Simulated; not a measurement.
**Alloy of GaAs and GaSb (26 of 32 As sites exchanged), 64 atoms**

Wanted: the relaxed alloy cell and its gap (PBEsol, HSE06 and r²SCAN).

Method: density functional theory, PAW datasets, plane waves.

**1. Starting point**

64 atoms (32 Ga, 26 Sb, 6 As); a = 12.054 Å, b = 12.054 Å, c = 12.054 Å, α = 90.00°, β = 90.00°, γ = 90.00°. All atoms were shaken off their sites by about 0.02 Å along each axis.

Plan of the steps: (2) PBEsol cell relaxation at the single k point (½, ½, ½), on 1 × NVIDIA GB300 with 8 threads of Arm Neoverse-V2; (3) HSE06 single point at the Γ point alone, on 1 × NVIDIA GB300 with 8 threads of Arm Neoverse-V2; (4) r²SCAN single point at the Γ point alone, on 1 × NVIDIA GB300 with 8 threads of Arm Neoverse-V2.

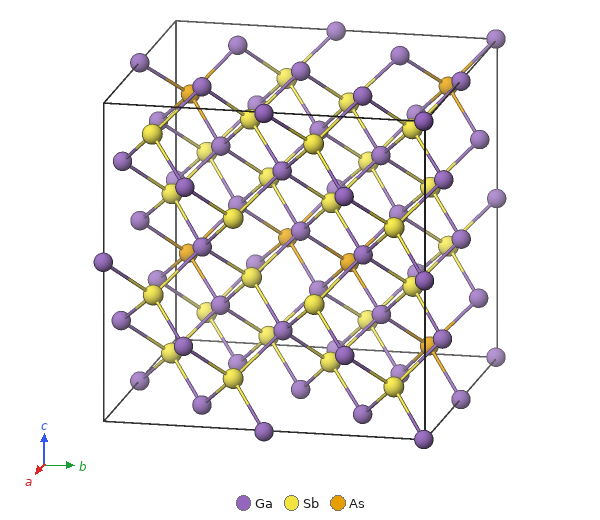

Start, viewed slightly off an axis; gallium purple, antimony yellow, arsenic amber. Atoms on faces are repeated.

**2. PBEsol relaxation of the cell and the positions**

Contents of in.yaml:

```yaml
crystal:
  lattice:
    - [12.054497, 0.000000, 0.000000]
    - [0.000000, 12.054497, 0.000000]
    - [0.000000, 0.000000, 12.054497]
  atoms:
    - { symbol: Ga, position: [0.998208, 0.995859, 0.000323] }
    - { symbol: Ga, position: [0.002326, 0.998975, 0.500234] }
    - { symbol: Ga, position: [0.002060, 0.499148, 0.996973] }
    - { symbol: Ga, position: [0.004274, 0.500236, 0.501947] }
    - { symbol: Ga, position: [0.500143, 0.999679, 0.997481] }
    - { symbol: Ga, position: [0.499613, 0.000250, 0.501186] }
    - { symbol: Ga, position: [0.499052, 0.500354, 0.999667] }
    - { symbol: Ga, position: [0.502600, 0.500897, 0.497990] }
    - { symbol: Ga, position: [0.248683, 0.248514, 0.001617] }
    - { symbol: Ga, position: [0.248645, 0.247892, 0.498921] }
    - { symbol: Ga, position: [0.246975, 0.752977, 0.998149] }
    - { symbol: Ga, position: [0.248935, 0.749069, 0.499930] }
    - { symbol: Ga, position: [0.749653, 0.249269, 0.000916] }
    - { symbol: Ga, position: [0.751003, 0.250462, 0.497940] }
    - { symbol: Ga, position: [0.748575, 0.749251, 0.000492] }
    - { symbol: Ga, position: [0.749581, 0.751171, 0.501812] }
    - { symbol: Ga, position: [0.251668, 0.998827, 0.251283] }
    - { symbol: Ga, position: [0.249763, 0.001911, 0.749648] }
    - { symbol: Ga, position: [0.250997, 0.500481, 0.248229] }
    - { symbol: Ga, position: [0.248555, 0.501552, 0.749085] }
    - { symbol: Ga, position: [0.748930, 0.997891, 0.251539] }
    - { symbol: Ga, position: [0.747920, 0.001658, 0.751777] }
    - { symbol: Ga, position: [0.750983, 0.501827, 0.249686] }
    - { symbol: Ga, position: [0.751280, 0.499334, 0.751421] }
    - { symbol: Ga, position: [0.998842, 0.247757, 0.249543] }
    - { symbol: Ga, position: [0.001681, 0.252679, 0.750544] }
    - { symbol: Ga, position: [0.998606, 0.749837, 0.249965] }
    - { symbol: Ga, position: [0.998585, 0.747837, 0.749365] }
    - { symbol: Ga, position: [0.501730, 0.251101, 0.250396] }
    - { symbol: Ga, position: [0.502005, 0.252264, 0.750607] }
    - { symbol: Ga, position: [0.495725, 0.750647, 0.248938] }
    - { symbol: Ga, position: [0.501384, 0.750653, 0.749754] }
    - { symbol: Sb, position: [0.126753, 0.124819, 0.123414] }
    - { symbol: Sb, position: [0.124526, 0.124326, 0.626404] }
    - { symbol: Sb, position: [0.122782, 0.624894, 0.126379] }
    - { symbol: Sb, position: [0.125374, 0.627920, 0.625201] }
    - { symbol: Sb, position: [0.624576, 0.126391, 0.124669] }
    - { symbol: Sb, position: [0.624342, 0.127959, 0.625454] }
    - { symbol: Sb, position: [0.624475, 0.621487, 0.124960] }
    - { symbol: Sb, position: [0.625890, 0.625151, 0.626361] }
    - { symbol: Sb, position: [0.375401, 0.373206, 0.127734] }
    - { symbol: Sb, position: [0.374915, 0.374245, 0.625635] }
    - { symbol: Sb, position: [0.374922, 0.876452, 0.624978] }
    - { symbol: Sb, position: [0.873488, 0.374303, 0.123562] }
    - { symbol: Sb, position: [0.874608, 0.374584, 0.626966] }
    - { symbol: Sb, position: [0.872247, 0.874143, 0.126056] }
    - { symbol: Sb, position: [0.871744, 0.875059, 0.626405] }
    - { symbol: Sb, position: [0.373515, 0.622697, 0.875007] }
    - { symbol: Sb, position: [0.874934, 0.125681, 0.371758] }
    - { symbol: Sb, position: [0.873721, 0.122687, 0.876833] }
    - { symbol: Sb, position: [0.874324, 0.626643, 0.370828] }
    - { symbol: Sb, position: [0.876380, 0.625401, 0.875625] }
    - { symbol: Sb, position: [0.124545, 0.373206, 0.872757] }
    - { symbol: Sb, position: [0.123931, 0.876296, 0.374889] }
    - { symbol: Sb, position: [0.624391, 0.375799, 0.376545] }
    - { symbol: Sb, position: [0.623186, 0.371973, 0.873332] }
    - { symbol: Sb, position: [0.622993, 0.877337, 0.377418] }
    - { symbol: Sb, position: [0.626453, 0.876673, 0.873489] }
    - { symbol: As, position: [0.372510, 0.872724, 0.125732] }
    - { symbol: As, position: [0.372981, 0.122483, 0.373227] }
    - { symbol: As, position: [0.372885, 0.128798, 0.873748] }
    - { symbol: As, position: [0.373893, 0.624432, 0.373118] }
    - { symbol: As, position: [0.123410, 0.375481, 0.372071] }
    - { symbol: As, position: [0.124057, 0.875384, 0.877544] }
kpoints:
  mp_grid: { grid: [1, 1, 1], shift: [0.5, 0.5, 0.5] }
hamiltonian:
  xc: pbesol
scf:
  occupations: { method: fermi_dirac, width: 0.01 }
relax:
  f_tol: 0.03
  max_steps: 80
  escape_saddle: false
  adjacent_minimum: "off"
  cell: { fix: [shape] }
output:
  forces: true
  eigenvalues: true
  populations: true
```

The log of this run was not kept. Its report gave:

```
                           item             value
                    plane waves             34457
                       k points                 1
                          bands               538
                      electrons               896
SCF iterations of the last step                 7
               free energy (eV)      -315274.3904
        E at zero smearing (eV)      -315274.3904
              Fermi energy (eV)             7.654
           largest force (eV/Å)  0.037 on atom 28
                 pressure (GPa)             -0.01
```

Wall time 7.9 s (1 × NVIDIA GB300 with 8 threads of Arm Neoverse-V2, shared host); peak host memory 2.2 GiB.

The walk (solves on a freshly chosen basis count as rows, and their energies jump a little):

```
accepted step  energy change (eV)  largest force component (eV/Å)  SCF cycles  pressure (GPa)
            1               0.000                           1.192           9            0.62
            2              -1.406                           0.382           8           -0.37
            3              -1.530                           0.025           6            0.00
            4              -1.531                           0.025           7            0.00
```

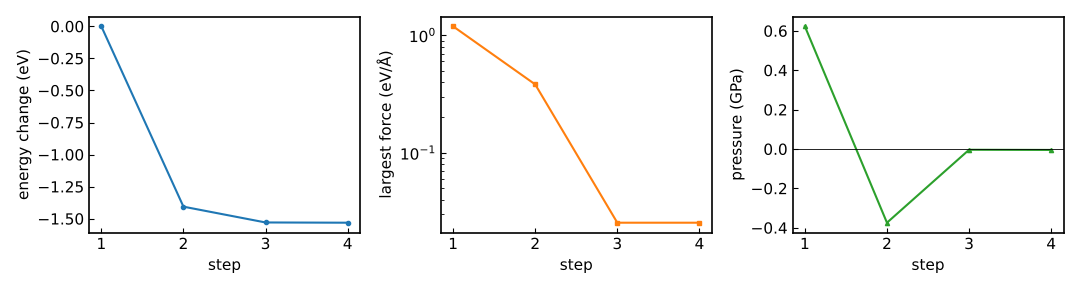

Energy, largest force component and pressure along the relaxation.

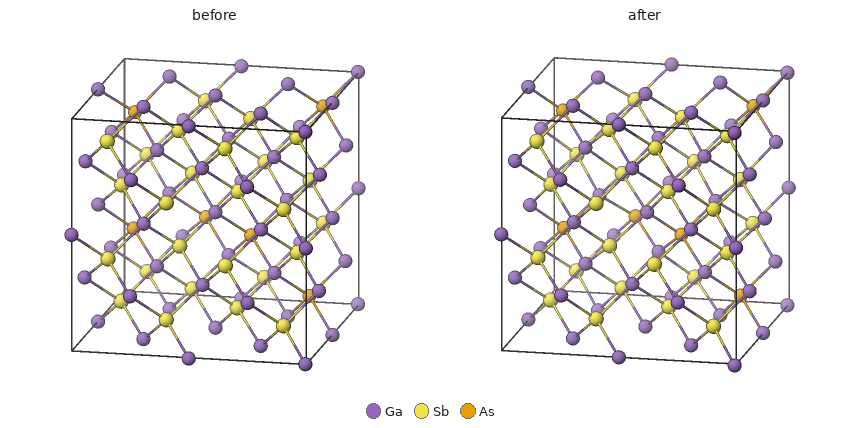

Before and after, at one scale.

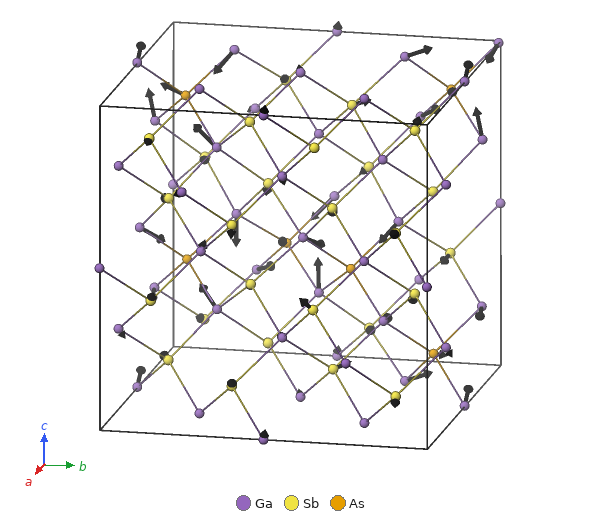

The relaxed cell; black arrows show the larger shifts of the atoms, drawn 9 times longer.

|  | before | after | change |
| --- | --- | --- | --- |
| a (Å) | 12.054 | 12.073 | +0.15 % |
| b (Å) | 12.054 | 12.073 | +0.15 % |
| c (Å) | 12.054 | 12.073 | +0.15 % |
| volume (Å³/atom) | 27.370 | 27.497 | +0.46 % |

Bonds in the relaxed cell, counted within a distance cut:

| pair | count | mean (Å) | spread (Å) | least | most |
| --- | --- | --- | --- | --- | --- |
| As–Ga | 24 | 2.510 | 0.014 | 2.481 | 2.534 |
| Ga–Sb | 104 | 2.639 | 0.015 | 2.612 | 2.677 |

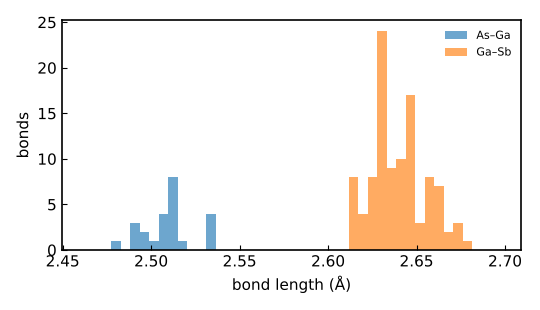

Spread of the bond lengths.

Top filled level 7.163 eV, lowest empty level 8.142 eV: 0.98 eV apart at the single k point (½, ½, ½).

**3. HSE06 on the final geometry**

Contents of in.yaml:

```yaml
crystal:
  lattice:
    - [12.073133, 0.000000, 0.000000]
    - [0.000000, 12.073133, 0.000000]
    - [0.000000, 0.000000, 12.073133]
  atoms:
    - { symbol: Ga, position: [0.007497, 0.994325, 0.995794] }
    - { symbol: Ga, position: [0.003046, 0.999232, 0.500335] }
    - { symbol: Ga, position: [0.003065, 0.500134, 0.000875] }
    - { symbol: Ga, position: [0.007772, 0.493331, 0.494364] }
    - { symbol: Ga, position: [0.487125, 0.998538, 0.001030] }
    - { symbol: Ga, position: [0.490577, 0.006946, 0.494512] }
    - { symbol: Ga, position: [0.497447, 0.499597, 0.002018] }
    - { symbol: Ga, position: [0.492753, 0.506242, 0.492954] }
    - { symbol: Ga, position: [0.255741, 0.243431, 0.995012] }
    - { symbol: Ga, position: [0.249481, 0.248203, 0.488016] }
    - { symbol: Ga, position: [0.249461, 0.762938, 0.002398] }
    - { symbol: Ga, position: [0.255723, 0.744410, 0.494217] }
    - { symbol: Ga, position: [0.749316, 0.247526, 0.001925] }
    - { symbol: Ga, position: [0.747525, 0.251355, 0.501116] }
    - { symbol: Ga, position: [0.747572, 0.750871, 0.000857] }
    - { symbol: Ga, position: [0.749302, 0.750358, 0.500002] }
    - { symbol: Ga, position: [0.261356, 0.000352, 0.249517] }
    - { symbol: Ga, position: [0.249795, 0.999889, 0.760508] }
    - { symbol: Ga, position: [0.249756, 0.500114, 0.259758] }
    - { symbol: Ga, position: [0.250186, 0.500354, 0.749421] }
    - { symbol: Ga, position: [0.749135, 0.000372, 0.248449] }
    - { symbol: Ga, position: [0.747476, 0.000324, 0.750192] }
    - { symbol: Ga, position: [0.747780, 0.500170, 0.250045] }
    - { symbol: Ga, position: [0.749933, 0.500015, 0.748063] }
    - { symbol: Ga, position: [0.008903, 0.255909, 0.254103] }
    - { symbol: Ga, position: [0.000530, 0.249882, 0.748967] }
    - { symbol: Ga, position: [0.000565, 0.750433, 0.250081] }
    - { symbol: Ga, position: [0.008835, 0.756442, 0.755434] }
    - { symbol: Ga, position: [0.492952, 0.243687, 0.256276] }
    - { symbol: Ga, position: [0.491310, 0.242431, 0.754962] }
    - { symbol: Ga, position: [0.485301, 0.750306, 0.247629] }
    - { symbol: Ga, position: [0.499502, 0.751172, 0.748726] }
    - { symbol: Sb, position: [0.130280, 0.122930, 0.125117] }
    - { symbol: Sb, position: [0.128928, 0.125078, 0.625302] }
    - { symbol: Sb, position: [0.128830, 0.627124, 0.126863] }
    - { symbol: Sb, position: [0.126865, 0.625156, 0.622808] }
    - { symbol: Sb, position: [0.618098, 0.122950, 0.125288] }
    - { symbol: Sb, position: [0.620290, 0.124667, 0.624466] }
    - { symbol: Sb, position: [0.620499, 0.626901, 0.126916] }
    - { symbol: Sb, position: [0.622087, 0.624729, 0.622729] }
    - { symbol: Sb, position: [0.372235, 0.372284, 0.128550] }
    - { symbol: Sb, position: [0.372563, 0.373164, 0.620836] }
    - { symbol: Sb, position: [0.372084, 0.876644, 0.624615] }
    - { symbol: Sb, position: [0.876534, 0.375180, 0.126614] }
    - { symbol: Sb, position: [0.876986, 0.375026, 0.622842] }
    - { symbol: Sb, position: [0.876527, 0.875114, 0.123389] }
    - { symbol: Sb, position: [0.876596, 0.875501, 0.626939] }
    - { symbol: Sb, position: [0.372692, 0.629197, 0.877061] }
    - { symbol: Sb, position: [0.876896, 0.127149, 0.375236] }
    - { symbol: Sb, position: [0.877011, 0.122810, 0.875265] }
    - { symbol: Sb, position: [0.876788, 0.622858, 0.375293] }
    - { symbol: Sb, position: [0.876917, 0.627078, 0.875347] }
    - { symbol: Sb, position: [0.127542, 0.372742, 0.874923] }
    - { symbol: Sb, position: [0.130634, 0.874994, 0.372771] }
    - { symbol: Sb, position: [0.620375, 0.374879, 0.374561] }
    - { symbol: Sb, position: [0.622252, 0.372752, 0.875067] }
    - { symbol: Sb, position: [0.618130, 0.875436, 0.372930] }
    - { symbol: Sb, position: [0.620573, 0.876942, 0.876858] }
    - { symbol: As, position: [0.371931, 0.877578, 0.125202] }
    - { symbol: As, position: [0.372128, 0.124916, 0.372605] }
    - { symbol: As, position: [0.372320, 0.120450, 0.877291] }
    - { symbol: As, position: [0.372068, 0.625144, 0.372398] }
    - { symbol: As, position: [0.129460, 0.374802, 0.374426] }
    - { symbol: As, position: [0.129292, 0.877430, 0.877397] }
kpoints:
  mp_grid: { grid: [1, 1, 1] }
hamiltonian:
  xc: hse06
scf:
  occupations: { method: fermi_dirac, width: 0.01 }
output:
  forces: true
  eigenvalues: true
  populations: true
  eigenstates: { kpoints: [[0, 0, 0]], e_range: [-6.0, 6.0], localisation: true }
```

From the report of the run (the log itself wasn't saved):

```
                   item             value
            plane waves             34457
               k points                 1
                  bands               538
              electrons               896
         SCF iterations                43
   outer exchange loops                 2
       free energy (eV)      -318932.2814
E at zero smearing (eV)      -318932.2814
      Fermi energy (eV)             7.802
   largest force (eV/Å)  0.044 on atom 37
```

Run time: 73 s. Hardware: 1 × NVIDIA GB300 with 8 threads of Arm Neoverse-V2, shared host; peak host memory 6.3 GiB.

The semilocal start had a very small gap; under exact exchange a lower state may exist.

At the Γ point alone the filled levels end at 7.470 eV and the empty ones begin at 8.128 eV, a spacing of 0.66 eV.

Frontier states and how far they spread:

```csv
level (eV),spin,filling,atoms sharing it,main element,its share,largest atom
-0.03,both,2.00,54.6,Sb,0.57,–
0.00,both,2.00,54.0,Sb,0.59,–
0.00,both,2.00,53.9,Sb,0.60,–
0.66,both,0.00,41.5,Ga,0.58,–
0.95,both,0.00,55.2,Ga,0.55,–
1.13,both,0.00,53.1,Ga,0.55,–
1.25,both,0.00,51.1,Ga,0.56,–
```

Forces by HSE06 reach 0.04 eV/Å at most on these atoms (on Sb37).

**4. Single point with r²SCAN**

in.yaml, as its differences from that of step 3:

```diff
@@ -73,3 +73,3 @@
 hamiltonian:
-  xc: hse06
+  xc: r2scan
 scf:
```

The log of this run was not kept. Its report gave:

```csv
item,value
plane waves,44473
k points,1
bands,538
electrons,896
SCF iterations,9
free energy (eV),-319463.5866
E at zero smearing (eV),-319463.5866
Fermi energy (eV),7.775
largest force (eV/Å),0.049 on atom 38
```

Run time: 7.2 s. Hardware: 1 × NVIDIA GB300 with 8 threads of Arm Neoverse-V2, shared host; peak host memory 4.3 GiB.

At the Γ point alone the filled levels end at 7.648 eV and the empty ones begin at 7.896 eV, a spacing of 0.25 eV.

The states next to the gap (eigenstates.tsv), from the top filled level:

```csv
level (eV),spin,filling,atoms sharing it,main element,its share,largest atom
-0.03,both,2.00,54.3,Sb,0.57,–
0.00,both,2.00,53.8,Sb,0.59,–
0.00,both,2.00,53.6,Sb,0.60,–
0.25,both,0.00,42.2,Ga,0.59,–
0.55,both,0.00,55.4,Ga,0.55,–
0.73,both,0.00,53.1,Ga,0.55,–
```

The largest force by r²SCAN is only 0.05 eV/Å (on Sb38), so the positions lie close to this level's own in this cell.

**5. Summary of results**

```
             level         time   k points  top filled to lowest empty (eV)
PBEsol, relaxation  7.9 s (GPU)  (½, ½, ½)                             0.98
             HSE06   73 s (GPU)          Γ                             0.66
            r²SCAN  7.2 s (GPU)          Γ                             0.25
```

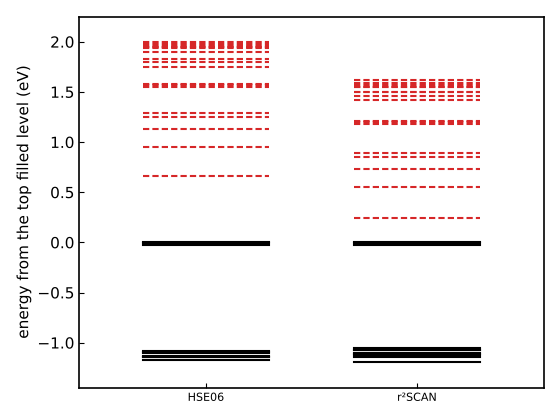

Levels near the gap by HSE06, r²SCAN: filled black, empty red and dashed.

```
     quantity                                                                         value
   relaxation                                              4 recorded steps, 1.53 eV gained
largest shift                                                0.18 Å (Ga30 and others alike)
 relaxed cell  a = 12.073 Å, b = 12.073 Å, c = 12.073 Å, α = 90.00°, β = 90.00°, γ = 90.00°
   mean bonds                                                    As–Ga 2.510, Ga–Sb 2.639 Å
```

**In words.** The relaxation lowers the energy by 1.53 eV; the largest shift is 0.18 Å (Ga30 and others alike), while the volume changes by +0.5 %. The mean lengths of the listed bonds run from As–Ga 2.51 Å to Ga–Sb 2.64 Å. At the same k points, r²SCAN gives a spacing 0.41 eV smaller than the 0.66 eV of HSE06. Rows on different k points differ by sampling as well as by level. The price of HSE06 is about 10 times the time of r²SCAN here. Spin–orbit coupling is left out, which matters for the band edges of the heavier elements here. With one k point the spacing samples only the states that fold onto it, so it can exceed the gap over the zone.
